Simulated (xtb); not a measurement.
# One shape, several levels: CH5AlBCl (SMILES [AlH2][BH]CCl)

Wanted: a comparison of 3 runs (GFN-FF, GFN2-xTB, GFN1-xTB) of CH5AlBCl. 

The calculation is run with xtb 6.7.1.

2 further runs of the same task are left out: 2 set aside as unsound or not needed.

### 1 The system as given

CH5AlBCl: 9 atoms, total charge 0, spin state singlet. As SMILES, `[AlH2][BH]CCl`. Geometry: optimised at GFN2-xTB. This is one conformer, not always the lowest.

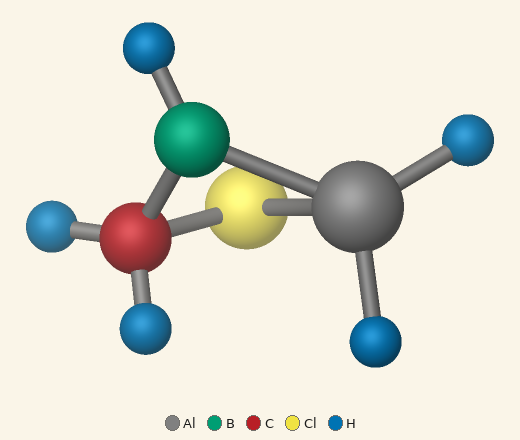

Viewed from a chosen angle; aluminium grey, boron teal, carbon red, chlorine yellow, hydrogen blue.

### 2 Energy and forces at GFN-FF (run 1)

xtb.inp reads:

```
$chrg 0
$spin 0
$end
```

mol.coord reads:

```
$coord
     -0.632257007873      2.732135795366     -0.392806031169  al
      0.856142310488      0.004147948844      1.990943635313  b
      1.055345900189     -2.095269745475     -0.152910968826  c
     -2.165826449790     -1.390294186601     -0.824111452675  cl
      0.523490041318      3.056361775746     -3.125336779295  h
     -3.158739578274      4.220826131550      0.033663581184  h
      0.344281643741     -0.824712385583      3.997141139904  h
      1.216703944793     -4.092498609879      0.308373067921  h
      2.128099957438     -1.698191043538     -1.867270509087  h
$end
```

Command:

```bash
$ xtb --grad --gfnff -I xtb.inp -P 1 -- mol.coord | tee mol.out
```

Log:

```text
* xtb version 6.7.1
[...]
         ::                     SUMMARY                     ::
         :::::::::::::::::::::::::::::::::::::::::::::::::::::
         :: total energy              -0.800020292547 Eh    ::
         :: gradient norm              0.048176262471 Eh/a0 ::
         ::.................................................::
         :: bond energy               -0.866778774871 Eh    ::
         :: angle energy               0.056949115327 Eh    ::
         :: torsion energy             0.002974462687 Eh    ::
         :: repulsion energy           0.031239429521 Eh    ::
         :: electrostat energy        -0.020147800937 Eh    ::
         :: dispersion energy         -0.004223195034 Eh    ::
         :: HB energy                  0.000000000000 Eh    ::
         :: XB energy                  0.000000000000 Eh    ::
         :: bonded atm energy         -0.000033529241 Eh    ::
         :: external energy            0.000000000000 Eh    ::
         :: add. restraining           0.000000000000 Eh    ::
         :: total charge               0.000000000000 e     ::
[...]
molecular dipole:
                 x           y           z       tot (Debye)
 q only:       -0.907      -0.481      -0.400       2.801
           -------------------------------------------------
          | TOTAL ENERGY               -0.800020292547 Eh   |
          | GRADIENT NORM               0.048176262471 Eh/α |
           -------------------------------------------------
########################################################################
[WARNING] Runtime exception occurred
-1- gfnff_setup: Could not read topology file.
########################################################################
[...]
```

Standard error:

```text
normal termination of xtb
```

Wall time 0.022 s (1 thread of Intel Xeon Platinum 8488C (Sapphire Rapids), shared host).

### 3 The energy at GFN2-xTB (run 2)

.CHRG reads:

```
0
```

.UHF reads:

```
0
```

xcontrol reads:

```
$scc
   guess=goedecker
$end
```

coord reads:

```
$coord angs
    -0.3345760     1.4457840    -0.2078640  Al
     0.4530510     0.0021950     1.0535620  B
     0.5584650    -1.1087690    -0.0809170  C
    -1.1461060    -0.7357120    -0.4361010  Cl
     0.2770190     1.6173570    -1.6538570  H
    -1.6715330     2.2335650     0.0178140  H
     0.1821860    -0.4364190     2.1151960  H
     0.6438520    -2.1656570     0.1631840  H
     1.1261420    -0.8986440    -0.9881170  H
$end
```

Command:

```bash
$ xtb coord -I xcontrol --gfn 2 --scc -P 1 | tee xtb.out
```

Log:

```text
* xtb version 6.7.1
[...]
          :  # basis functions                  33          :
[...]
          :  # electrons                        22          :
[...]
          :  Hamiltonian                  GFN2-xTB          :
[...]
          :  net charge                          0          :
          :  unpaired electrons                  0          :
[...]
   *** convergence criteria satisfied after 15 iterations ***
[...]
         ::                     SUMMARY                     ::
         :::::::::::::::::::::::::::::::::::::::::::::::::::::
         :: total energy             -11.500335020743 Eh    ::
         :: gradient norm              0.000222828618 Eh/a0 ::
         :: HOMO-LUMO gap              2.831967325174 eV    ::
         ::.................................................::
         :: SCC energy               -11.578081899664 Eh    ::
         :: -> isotropic ES            0.040324599305 Eh    ::
         :: -> anisotropic ES          0.004842140080 Eh    ::
         :: -> anisotropic XC         -0.008026603335 Eh    ::
         :: -> dispersion             -0.005695516350 Eh    ::
         :: repulsion energy           0.077746878920 Eh    ::
         :: add. restraining           0.000000000000 Eh    ::
         :: total charge              -0.000000000000 e     ::
         :::::::::::::::::::::::::::::::::::::::::::::::::::::
[...]
        11        2.0000           -0.3559960              -9.6871 (HOMO)
        12                         -0.2519231              -6.8552 (LUMO)
[...]
          | TOTAL ENERGY              -11.500335020743 Eh   |
          | GRADIENT NORM               0.000222828618 Eh/α |
          | HOMO-LUMO GAP               2.831967325174 eV   |
           -------------------------------------------------
[...]
```

Standard error:

```text
normal termination of xtb
```

Run time: 0.03 s. Hardware: 1 thread of Intel Xeon Platinum 8488C (Sapphire Rapids), shared host.

### 4 Energy and gradient at GFN1-xTB (run 3)

input.inp reads:

```
$chrg 0
$spin 0
$end
```

input.xyz reads:

```xyz
9

Al    -0.334576     1.445784    -0.207864
B      0.453051     0.002195     1.053562
C      0.558465    -1.108769    -0.080917
Cl    -1.146106    -0.735712    -0.436101
H      0.277019     1.617357    -1.653857
H     -1.671533     2.233565     0.017814
H      0.182186    -0.436419     2.115196
H      0.643852    -2.165657     0.163184
H      1.126142    -0.898644    -0.988117
```

Command:

```bash
$ xtb --json --input input.inp --gfn 1 --grad -- input.xyz > input.out 2> xtb.err
```

Log:

```text
* xtb version 6.7.1
[...]
          :  # basis functions                  38          :
[...]
          :  # electrons                        22          :
[...]
          :  Hamiltonian                  GFN1-xTB          :
[...]
          :  net charge                          0          :
          :  unpaired electrons                  0          :
[...]
   *** convergence criteria satisfied after 9 iterations ***
[...]
         ::                     SUMMARY                     ::
         :::::::::::::::::::::::::::::::::::::::::::::::::::::
         :: total energy             -11.710676354892 Eh    ::
         :: gradient norm              0.036157944589 Eh/a0 ::
         :: HOMO-LUMO gap              3.419479544577 eV    ::
         ::.................................................::
         :: SCC energy               -11.790091614316 Eh    ::
         :: -> electrostatic           0.010968590330 Eh    ::
         :: repulsion energy           0.082413620628 Eh    ::
         :: dispersion energy         -0.002998361203 Eh    ::
         :: halogen bond corr.         0.000000000000 Eh    ::
         :: add. restraining           0.000000000000 Eh    ::
         :: total charge               0.000000000000 e     ::
         :::::::::::::::::::::::::::::::::::::::::::::::::::::
[...]
        11        2.0000           -0.3902762             -10.6200 (HOMO)
        12                         -0.2646127              -7.2005 (LUMO)
[...]
          | TOTAL ENERGY              -11.710676354892 Eh   |
          | GRADIENT NORM               0.036157944589 Eh/α |
          | HOMO-LUMO GAP               3.419479544577 eV   |
           -------------------------------------------------
[...]
```

Standard error:

```text
normal termination of xtb
```

Run time: 0.034 s. Hardware: 1 thread of Intel Xeon Platinum 8488C (Sapphire Rapids), shared host.

### 5 The series

```
run     level      task  starting guess  energy (Eh)  dipole moment (D)  dispersion energy (kJ/mol)  largest force (eV/Å)  wall time
  1    GFN-FF  gradient               –    -0.800020               2.80                      -11.09                 1.462    0.022 s
  2  GFN2-xTB    energy       goedecker   -11.500335               2.92                      -14.95                     –     0.03 s
  3  GFN1-xTB  gradient               –   -11.710676               3.32                       -7.87                 1.258    0.034 s
```

### 6 Outcome

| quantity | value |
| --- | --- |
| run 3: total energy | -11.71068 Eh |
| run 3: dipole moment | 3.32 D |
| run 3: HOMO energy | -10.62 eV |
| run 3: LUMO energy | -7.20 eV |
| run 3: HOMO–LUMO gap | 3.42 eV |
| run 3: dispersion energy | -7.87 kJ/mol |
| run 3: largest force on an atom | 1.258 eV/Å |

In words: The dipole moment (its size) runs from 2.80 D (GFN-FF) to 3.32 D (GFN1-xTB). Force-field and semi-empirical energies have zeros of their own, so their totals don't compare. All runs together took 0.086 s, the longest 0.034 s.
